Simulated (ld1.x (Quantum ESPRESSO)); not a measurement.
# How the radius of the local potential shapes an ultrasoft potential for W, part 2 of 3

One potential is built and tested. Then the radius of the local potential is changed, to learn what it costs or gains.

ld1.x (Quantum ESPRESSO) 7.5; first potential PBEsol, fully relativistic. Earlier steps stand in the parts before.

## 3. Configuration tests

W.test.in

```
 &input
   title='W', zed=74., rel=2, dft='PBESOL', iswitch=2,
   config='[Xe] 4f14 5d4 6s0 6p0', rel_dist='average'
 /
 &test
   file_pseudo='W.UPF', nconf=8,
   configts(1)='5d4 6s0 6p0',
   configts(2)='5d4 6s2 6p0',
   configts(3)='5d4 6s1 6p0',
   configts(4)='5d3 6s0 6p0',
   configts(5)='5d4 6s0 6p2',
   configts(6)='5d4 6s1 6p1',
   configts(7)='5d3 6s2 6p0',
   configts(8)='5d4 6s1.5 6p0'
 /
```

Launch:

```console
$ ld1.x < W.test.in > W.test.out
```

W.test.out, the pseudopotential blocks, each with the warnings that came before it:

```text
     Warning: n=1, l=0 expected 0 nodes, found 1
     ---------------------- Testing the pseudopotential ----------------------

     W
     dirac relativistic calculation

     atomic number is 74.00   valence charge is  6.00
     dft =PBESOL   lsd =0 sic =0 latt =0  beta=0.20 tr2=1.0E-14
     mesh =1273 r(mesh) =  99.08072 xmin = -7.00 dx = 0.01250

     n l  j  nl             e AE (Ry)       e PS (Ry)    De AE-PS (Ry)
     3 2 1.5 5D   1( 1.60)       -1.49977       -1.49977       -0.00000
     3 2 2.5 5D   1( 2.40)       -1.43799       -1.43800        0.00001
     1 0 0.5 6S   1( 0.00)       -1.41430       -1.41430        0.00000
     2 1 0.5 6P   1( 0.00)       -1.00469       -1.00469       -0.00000
     2 1 1.5 6P   1( 0.00)       -0.92373       -0.92373        0.00000

     eps = 5.7E-16  iter =  3

     Etot =  -32320.415516 Ry,  -16160.207758 Ha, -439741.655123 eV
     Etotps =   -90.865046 Ry,     -45.432523 Ha,   -1236.281936 eV

     Ekin =      15.139085 Ry,       7.569543 Ha,     205.977748 eV
     Encl =     -28.553972 Ry,     -14.276986 Ha,    -388.496580 eV
     Ehrt =       7.717253 Ry,       3.858627 Ha,     104.998577 eV
     Ecxc =     -82.312873 Ry,     -41.156436 Ha,   -1119.923687 eV
     (Ecc =     -77.607098 Ry,     -38.803549 Ha,   -1055.898362 eV)
     Epseu=      -2.854540 Ry,      -1.427270 Ha,     -38.837994 eV

     ---------------------- End of pseudopotential test ----------------------

     BEWARE! Errors in PS-KS equations
     Warning: n=2, l=1 expected 0 nodes, found 2
     Warning: n=3, l=2 expected 0 nodes, found 1
     ---------------------- Testing the pseudopotential ----------------------

     W
     dirac relativistic calculation

     atomic number is 74.00   valence charge is  6.00
     dft =PBESOL   lsd =0 sic =0 latt =0  beta=0.20 tr2=1.0E-14
     mesh =1273 r(mesh) =  99.08072 xmin = -7.00 dx = 0.01250

     n l  j  nl             e AE (Ry)       e PS (Ry)    De AE-PS (Ry)
     3 2 1.5 5D   1( 1.60)       -0.36474       -0.14225       -0.22249  !
     3 2 2.5 5D   1( 2.40)       -0.31103       -0.12130       -0.18973  !
     1 0 0.5 6S   1( 2.00)       -0.42261       -0.42261        0.00000
     2 1 0.5 6P   1( 0.00)       -0.12523       -0.12523        0.00000
     2 1 1.5 6P   1( 0.00)       -0.08864       -0.08864        0.00000

     eps = 2.5E-28  iter =  6

     Etot =  -32322.225560 Ry,  -16161.112780 Ha, -439766.282019 eV
     Etotps =   -78.971051 Ry,     -39.485526 Ha,   -1074.455888 eV
     dEtot_ae =      -1.810044 Ry
     dEtot_ps =      11.893995 Ry,   Delta E=     -13.704039 Ry

     Ekin =      -1.363953 Ry,      -0.681976 Ha,     -18.557525 eV
     Encl =       0.000000 Ry,       0.000000 Ha,       0.000000 eV
     Ehrt =       0.000000 Ry,       0.000000 Ha,       0.000000 eV
     Ecxc =     -77.607098 Ry,     -38.803549 Ha,   -1055.898362 eV
     (Ecc =     -77.607098 Ry,     -38.803549 Ha,   -1055.898362 eV)

     ---------------------- End of pseudopotential test ----------------------

     BEWARE! Errors in PS-KS equations
     ---------------------- Testing the pseudopotential ----------------------

     W
     dirac relativistic calculation

     atomic number is 74.00   valence charge is  6.00
     dft =PBESOL   lsd =0 sic =0 latt =0  beta=0.20 tr2=1.0E-14
     mesh =1273 r(mesh) =  99.08072 xmin = -7.00 dx = 0.01250

     n l  j  nl             e AE (Ry)       e PS (Ry)    De AE-PS (Ry)
     3 2 1.5 5D   1( 1.60)       -0.90015       -1.49977        0.59962  !
     3 2 2.5 5D   1( 2.40)       -0.84276       -1.43800        0.59524  !
     1 0 0.5 6S   1( 1.00)       -0.89844       -0.89844        0.00000
     2 1 0.5 6P   1( 0.00)       -0.54196       -0.70455        0.16259  !
     2 1 1.5 6P   1( 0.00)       -0.48218       -0.62683        0.14465  !

     eps = 1.2E-15  iter = 17

     Etot =  -32321.569251 Ry,  -16160.784625 Ha, -439757.352483 eV
     Etotps =   -91.763483 Ry,     -45.881741 Ha,   -1248.505788 eV
     dEtot_ae =      -1.153735 Ry
     dEtot_ps =      -0.898437 Ry,   Delta E=      -0.255298 Ry

     Ekin =      14.240649 Ry,       7.120324 Ha,     193.753897 eV
     Encl =     -28.553972 Ry,     -14.276986 Ha,    -388.496580 eV
     Ehrt =       7.717253 Ry,       3.858627 Ha,     104.998577 eV
     Ecxc =     -82.312873 Ry,     -41.156436 Ha,   -1119.923687 eV
     (Ecc =     -77.607098 Ry,     -38.803549 Ha,   -1055.898362 eV)
     Epseu=      -2.854540 Ry,      -1.427270 Ha,     -38.837994 eV

     ---------------------- End of pseudopotential test ----------------------

     ---------------------- Testing the pseudopotential ----------------------

     W
     dirac relativistic calculation

     atomic number is 74.00   valence charge is  6.00
     dft =PBESOL   lsd =0 sic =0 latt =0  beta=0.20 tr2=1.0E-14
     mesh =1273 r(mesh) =  99.08072 xmin = -7.00 dx = 0.01250

     n l  j  nl             e AE (Ry)       e PS (Ry)    De AE-PS (Ry)
     3 2 1.5 5D   1( 1.20)       -2.32873       -2.35007        0.02134  !
     3 2 2.5 5D   1( 1.80)       -2.25775       -2.27799        0.02024  !
     1 0 0.5 6S   1( 0.00)       -2.07329       -2.07329        0.00000
     2 1 0.5 6P   1( 0.00)       -1.59513       -1.59516        0.00003
     2 1 1.5 6P   1( 0.00)       -1.48596       -1.48510       -0.00087

     eps = 7.0E-18  iter =  7

     Etot =  -32318.549049 Ry,  -16159.274525 Ha, -439716.260547 eV
     Etotps =   -88.989713 Ry,     -44.494857 Ha,   -1210.766732 eV
     dEtot_ae =       1.866467 Ry
     dEtot_ps =       1.875333 Ry,   Delta E=      -0.008866 Ry

     Ekin =      12.719768 Ry,       6.359884 Ha,     173.061254 eV
     Encl =     -22.491134 Ry,     -11.245567 Ha,    -306.007461 eV
     Ehrt =       4.648879 Ry,       2.324439 Ha,      63.251218 eV
     Ecxc =     -81.388803 Ry,     -40.694401 Ha,   -1107.351075 eV
     (Ecc =     -77.607098 Ry,     -38.803549 Ha,   -1055.898362 eV)
     Epseu=      -2.478423 Ry,      -1.239212 Ha,     -33.720668 eV

     ---------------------- End of pseudopotential test ----------------------

     ---------------------- Testing the pseudopotential ----------------------

     W
     dirac relativistic calculation

     atomic number is 74.00   valence charge is  6.00
     dft =PBESOL   lsd =0 sic =0 latt =0  beta=0.20 tr2=1.0E-14
     mesh =1273 r(mesh) =  99.08072 xmin = -7.00 dx = 0.01250

     n l  j  nl             e AE (Ry)       e PS (Ry)    De AE-PS (Ry)
     3 2 1.5 5D   1( 1.60)       -0.56005       -0.56416        0.00410
     3 2 2.5 5D   1( 2.40)       -0.50243       -0.50606        0.00363
     1 0 0.5 6S   1( 0.00)       -0.56173       -0.56173        0.00000
     2 1 0.5 6P   1( 0.67)       -0.23562       -0.23504       -0.00059
     2 1 1.5 6P   1( 1.33)       -0.18930       -0.18896       -0.00033

     eps = 8.8E-15  iter =  9

     Etot =  -32321.545531 Ry,  -16160.772766 Ha, -439757.029756 eV
     Etotps =   -91.994041 Ry,     -45.997020 Ha,   -1251.642689 eV
     dEtot_ae =      -1.130015 Ry
     dEtot_ps =      -1.128995 Ry,   Delta E=      -0.001020 Ry

     Ekin =      14.959595 Ry,       7.479797 Ha,     203.535655 eV
     Encl =     -34.187542 Ry,     -17.093771 Ha,    -465.145199 eV
     Ehrt =      12.365151 Ry,       6.182576 Ha,     168.236450 eV
     Ecxc =     -82.820550 Ry,     -41.410275 Ha,   -1126.830992 eV
     (Ecc =     -77.607098 Ry,     -38.803549 Ha,   -1055.898362 eV)
     Epseu=      -2.310695 Ry,      -1.155347 Ha,     -31.438604 eV

     ---------------------- End of pseudopotential test ----------------------

     BEWARE! Errors in PS-KS equations
     ---------------------- Testing the pseudopotential ----------------------

     W
     dirac relativistic calculation

     atomic number is 74.00   valence charge is  6.00
     dft =PBESOL   lsd =0 sic =0 latt =0  beta=0.20 tr2=1.0E-14
     mesh =1273 r(mesh) =  99.08072 xmin = -7.00 dx = 0.01250

     n l  j  nl             e AE (Ry)       e PS (Ry)    De AE-PS (Ry)
     3 2 1.5 5D   1( 1.60)       -0.46839       -0.45678       -0.01161  !
     3 2 2.5 5D   1( 2.40)       -0.41269       -0.50490        0.09222  !
     1 0 0.5 6S   1( 1.00)       -0.49848       -0.49848        0.00000
     2 1 0.5 6P   1( 0.33)       -0.18582       -0.68864        0.50281  !
     2 1 1.5 6P   1( 0.67)       -0.14415       -0.21642        0.07227  !

     eps = 8.9E-15  iter = 19

     Etot =  -32321.894367 Ry,  -16160.947183 Ha, -439761.775911 eV
     Etotps =   -80.422027 Ry,     -40.211014 Ha,   -1094.197425 eV
     dEtot_ae =      -1.478851 Ry
     dEtot_ps =      10.443019 Ry,   Delta E=     -11.921870 Ry

     Ekin =      -2.814929 Ry,      -1.407465 Ha,     -38.299063 eV
     Encl =       0.000000 Ry,       0.000000 Ha,       0.000000 eV
     Ehrt =       0.000000 Ry,       0.000000 Ha,       0.000000 eV
     Ecxc =     -77.607098 Ry,     -38.803549 Ha,   -1055.898362 eV
     (Ecc =     -77.607098 Ry,     -38.803549 Ha,   -1055.898362 eV)

     ---------------------- End of pseudopotential test ----------------------

     BEWARE! Errors in PS-KS equations
     ---------------------- Testing the pseudopotential ----------------------

     W
     dirac relativistic calculation

     atomic number is 74.00   valence charge is  6.00
     dft =PBESOL   lsd =0 sic =0 latt =0  beta=0.20 tr2=1.0E-14
     mesh =1273 r(mesh) =  99.08072 xmin = -7.00 dx = 0.01250

     n l  j  nl             e AE (Ry)       e PS (Ry)    De AE-PS (Ry)
     3 2 1.5 5D   1( 1.20)       -1.03273       -0.80521       -0.22752  !
     3 2 2.5 5D   1( 1.80)       -0.97058       -0.75978       -0.21080  !
     1 0 0.5 6S   1( 2.00)       -0.96891       -0.96891        0.00000
     2 1 0.5 6P   1( 0.00)       -0.59120       -0.59120        0.00000
     2 1 1.5 6P   1( 0.00)       -0.52433       -0.52433        0.00000

     eps = 6.7E-25  iter =  6

     Etot =  -32321.573104 Ry,  -16160.786552 Ha, -439757.404902 eV
     Etotps =   -81.878775 Ry,     -40.939388 Ha,   -1114.017488 eV
     dEtot_ae =      -1.157587 Ry
     dEtot_ps =       8.986271 Ry,   Delta E=     -10.143859 Ry

     Ekin =      -4.271677 Ry,      -2.135838 Ha,     -58.119126 eV
     Encl =       0.000000 Ry,       0.000000 Ha,       0.000000 eV
     Ehrt =       0.000000 Ry,       0.000000 Ha,       0.000000 eV
     Ecxc =     -77.607098 Ry,     -38.803549 Ha,   -1055.898362 eV
     (Ecc =     -77.607098 Ry,     -38.803549 Ha,   -1055.898362 eV)

     ---------------------- End of pseudopotential test ----------------------
```

5 tests gave no usable energy difference (5d4 6s2 6p0; 5d4 6s1 6p0; 5d4 6s1 6p1; 5d3 6s2 6p0; others); the test run stopped with "negative rho".

Energies count from the reference configuration 5d4 6s0 6p0; the error is all-electron less pseudo.

```csv
valence configuration,charge,ΔE all-electron (eV),error AE − PS (meV)
5d3 6s0 6p0,+3,25.395,-121
5d4 6s0 6p2,0,-15.375,-14
```

## 4. Scattering by logarithmic derivatives

Taken from the files of the generation run. The phase is arctan(r·u′/u) with u = r·R, unwrapped, with energies in Ry. A pole is an energy at which the radial function vanishes at the test radius. The pseudo phase is shifted by a multiple of π to meet the all-electron one at the reference energy. Levels narrower than the energy grid can be missing from the poles. Left out: d3/2, where the overlap operator is not positive , so their phases aren't trusted. The last column is the largest difference on the grid between −1 and +1 Ry.

```tsv
channel	radius (bohr)	reference (Ry)	poles AE	poles PS	window around the reference with phases within 0.05 rad (Ry)	largest difference near zero (rad)
s	3.29	-1.41	-0.57, 4.97	-0.57	below 1.7	0.002
p1/2	3.29	-1.00	0.29	0.30, 2.03	below 1.9	0.003
p3/2	3.29	-0.92	0.65	0.64, 0.85	below 0.8	3.104
d5/2	3.29	-1.44	-1.25, 2.60	-1.25, 2.60	the whole range	0.000
```

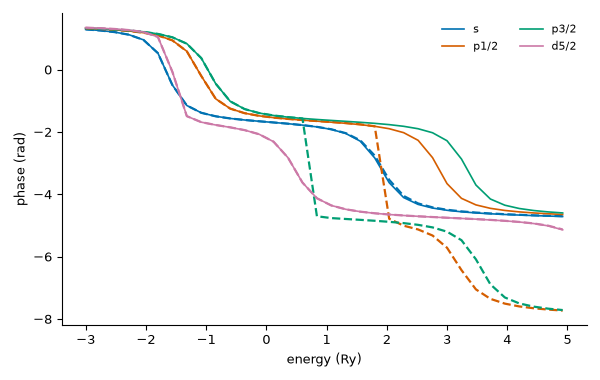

Phases by channel: all-electron solid, pseudo dashed.

## 5. Plane-wave convergence, by spherical Bessel functions

A separate test, outside the generator: the pseudo-atom's Hamiltonian at the reference potential is diagonalised in spherical Bessel functions j_l(qr) that vanish at 20 bohr, with q² up to the cutoff.

No cutoffs are read. The overlap operator is not positive in d3/2 (lowest eigenvalue -1.333), so the test is not defined there. Ghost test: ghost state, bound below the all-electron valence or empty levels of the same l: s at -119.4 eV (d3/2 not tested).

## 6. Variant: radius of the local potential (bohr) = 2.76

W.in

```
 &input
   title='W', zed=74., rel=2, dft='PBESOL', iswitch=3,
   config='[Xe] 4f14 5d4 6s0 6p0', rel_dist='average',
   nld=5, rlderiv=3.30, eminld=-3.0, emaxld=5.0, deld=0.02
 /
 &inputp
   pseudotype=3, tm=.true., lloc=-1, rcloc=2.76,
   nlcc=.true., new_core_ps=.true., rcore=0.90,
   file_pseudopw='W.UPF', file_wfcaegen='ae.wfc', file_wfcncgen='nc.wfc', file_beta='beta', file_chi='chi', file_wfcusgen='us.wfc'
 /
6
6S  1  0   0.00   0.00  2.10  2.25  0.0
6S  1  0   0.00   0.35  2.10  2.25  0.0
6P  2  1   0.00   0.00  2.60  3.05  0.0
6P  2  1   0.00  -0.35  2.60  3.05  0.0
5D  3  2   4.00   0.00  1.25  1.65  0.0
5D  3  2   0.00   0.85  1.25  1.65  0.0
 &test
   configts(1)='5d4 6s0 6p0'
 /
```

Launch:

```console
$ ld1.x < W.in > W.out
```

The output, W.out (without the banner and most projector matrices):

```text
     Program LD1 v.7.5
     [... all-electron run as in step 2 ...]


     --------------------- Generating US pseudopotential ---------------------

      Generating local potential from pseudized AE potential:
      Matching radius rcloc =   2.7600

      Local pseudo, rcloc= 2.776 Estimated cut-off energy=     3.00 Ry

      Computing core charge for nlcc:

       r > 0.90 : true rho core
      Core charge pseudized with two Bessel functions
      Integrated core pseudo-charge :  28.82

     Fully relativistic calculation: |psi|^2

     Wfc 6S LC norm =  0.99993216 SC norm =  0.00006638 missing  0.00000146

     Wfc 6P LC norm =  0.99995224 SC norm =  0.00004743 missing  0.00000034

     Wfc 6P LC norm =  0.99995753 SC norm =  0.00003892 missing  0.00000355

     Wfc 5D LC norm =  0.99985633 SC norm =  0.00014363 missing  0.00000005

     Wfc 5D LC norm =  0.99986508 SC norm =  0.00013419 missing  0.00000073

      Wfc   6S  rcut= 2.108  Using Troullier-Martins method
      Wfc-us  6S rcutus= 2.273  Estimated cut-off energy=     8.22 Ry

      Wfc   6S  rcut= 2.108  Using Troullier-Martins method
      Wfc-us  6S rcutus= 2.273  Estimated cut-off energy=    10.63 Ry

      Wfc   6P  rcut= 2.575  Using Troullier-Martins method
      Wfc-us  6P rcutus= 3.068  Estimated cut-off energy=     8.05 Ry

      Wfc   6P  rcut= 2.575  Using Troullier-Martins method
      Wfc-us  6P rcutus= 3.068  Estimated cut-off energy=     7.88 Ry

      Wfc   6P  rcut= 2.575  Using Troullier-Martins method
      Wfc-us  6P rcutus= 3.068  Estimated cut-off energy=     9.34 Ry

      Wfc   6P  rcut= 2.575  Using Troullier-Martins method
      Wfc-us  6P rcutus= 3.068  Estimated cut-off energy=     8.79 Ry

      Wfc   5D  rcut= 1.247  Using Troullier-Martins method
      Wfc-us  5D rcutus= 1.642  Estimated cut-off energy=    41.73 Ry

      Wfc   5D  rcut= 1.247  Using Troullier-Martins method
      Wfc-us  5D rcutus= 1.642  Estimated cut-off energy=    41.58 Ry

      Wfc   5D  rcut= 1.247  Using Troullier-Martins method
      Wfc-us  5D rcutus= 1.642  Estimated cut-off energy=    49.18 Ry

      Wfc   5D  rcut= 1.247  Using Troullier-Martins method
      Wfc-us  5D rcutus= 1.642  Estimated cut-off energy=    48.20 Ry

     ------------------- End of pseudopotential generation -------------------

     [... all-electron run as in step 2 ...]


     Computing logarithmic derivative in   3.28611

       Warning: n=1, l=0 expected 0 nodes, found 1
       Setting wfc to zero for this iteration
       (This warning will only be printed once per wavefunction)

       Zero norm: self consistency problem; state:  3 (l=  0, j=0.5)
     Computing logarithmic derivative in   3.28611
     Computing the partial wave expansion
     R is outside the sphere for l=    0 j= 0.50
     R is outside the sphere for l=    0 j= 0.50
     R is outside the sphere for l=    1 j= 0.50
     R is outside the sphere for l=    1 j= 0.50
     R is outside the sphere for l=    1 j= 1.50
     R is outside the sphere for l=    1 j= 1.50
     R is outside the sphere for l=    2 j= 1.50
     R is outside the sphere for l=    2 j= 1.50
     R is outside the sphere for l=    2 j= 2.50
     R is outside the sphere for l=    2 j= 2.50

     ---------------------- Testing the pseudopotential ----------------------

     W
     dirac relativistic calculation

     atomic number is 74.00   valence charge is  6.00
     dft =PBESOL   lsd =0 sic =0 latt =0  beta=0.20 tr2=1.0E-14
     mesh =1273 r(mesh) =  99.08072 xmin = -7.00 dx = 0.01250

     n l  j  nl             e AE (Ry)       e PS (Ry)    De AE-PS (Ry)
     3 2 1.5 5D   1( 1.60)       -1.49977       -1.49977        0.00000
     3 2 2.5 5D   1( 2.40)       -1.43799       -1.43799        0.00000
     1 0 0.5 6S   1( 0.00)       -1.41430       -1.41430        0.00000
     2 1 0.5 6P   1( 0.00)       -1.00469       -1.00469       -0.00000
     2 1 1.5 6P   1( 0.00)       -0.92373       -0.92373        0.00000

     eps = 2.9E-16  iter =  3

     Etot =  -32320.415516 Ry,  -16160.207758 Ha, -439741.655122 eV
     Etotps =   -90.865045 Ry,     -45.432522 Ha,   -1236.281915 eV

     Ekin =      15.139106 Ry,       7.569553 Ha,     205.978027 eV
     Encl =     -24.696972 Ry,     -12.348486 Ha,    -336.019428 eV
     Ehrt =       7.717259 Ry,       3.858629 Ha,     104.998653 eV
     Ecxc =     -82.312877 Ry,     -41.156439 Ha,   -1119.923751 eV
     (Ecc =     -77.607098 Ry,     -38.803549 Ha,   -1055.898362 eV)
     Epseu=      -6.711559 Ry,      -3.355780 Ha,     -91.315416 eV

     ---------------------- End of pseudopotential test ----------------------
```

Run time: 4.2 s. Hardware: 1 thread, shared host. This counts the later configuration tests of the new file too.

The new file went through the configuration test as well (its log is not shown).

5 tests gave no usable energy difference (5d4 6s2 6p0; 5d4 6s1 6p0; 5d4 6s1 6p1; 5d3 6s2 6p0; others).

The tests as a table, with energies relative to 5d4 6s0 6p0.

| valence configuration | charge | ΔE all-electron (eV) | error AE − PS (meV) |
| --- | --- | --- | --- |
| 5d3 6s0 6p0 | +3 | 25.395 | -121 |
| 5d4 6s0 6p2 | 0 | -15.375 | -14 |

Against the first potential, the loose cutoff is 35 Ry, the largest error in the tests that it solved is -121 meV (5d3 6s0 6p0), a bound ghost remains (s), the overlap operator is now positive definite and the phase difference near zero goes from 3.10 to 0.00 rad.

(Part 2 of 3 ends here.)
